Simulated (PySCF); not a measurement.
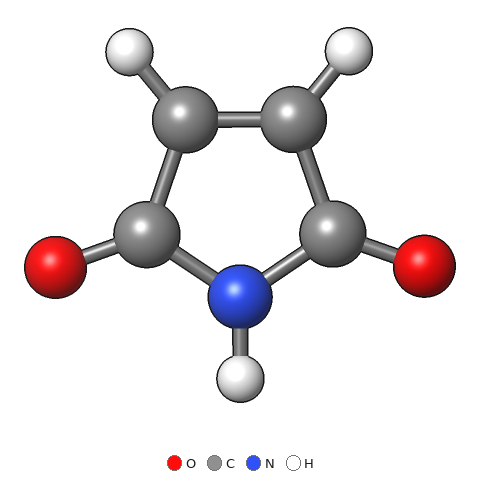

The molecule: C₄H₃NO₂ (maleimide), SMILES O=C1C=CC(=O)N1.

Simulated rotational absorption lines between 26 and 40 GHz at 1.5 K: rigid rotor with the equilibrium constants and dipole of one optimised conformer (PBE0-D3(BJ)/def2-SVP, PySCF), commonest isotopes; no centrifugal distortion, hyperfine structure, internal rotation or nuclear-spin weights; lines within 1 MHz of each other are summed. Lines of different type are drawn apart.

### What are the rotational constants, and what kind of rotor is it?

Rotational constants A, B, C = 6.847, 2.370, 1.760 GHz; Ray's κ = −0.76, an asymmetric top on the prolate side.

### Which dipole components drive the lines?

|μa|, |μb|, |μc| = 0.00, 1.40, 0.00 D; b-type lines carry 100 % of the intensity in this range.

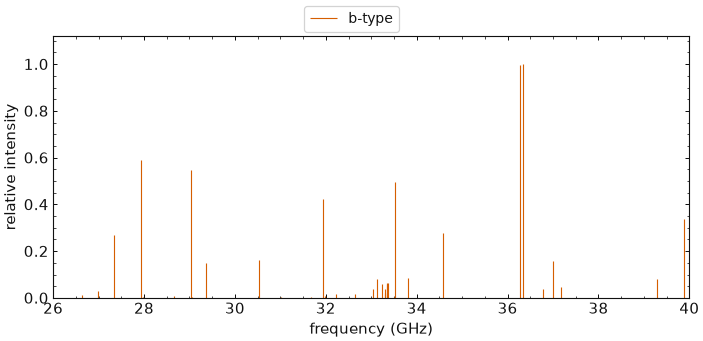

Caveats: coarse grid, loose stop and no frequency check, small forces are noise and the end may be a saddle.

Run time: the PBE0-D3(BJ)/def2-SVP geometry optimisation behind this (10 atoms in its input) took 26 s of wall time on one thread (processor not recorded).
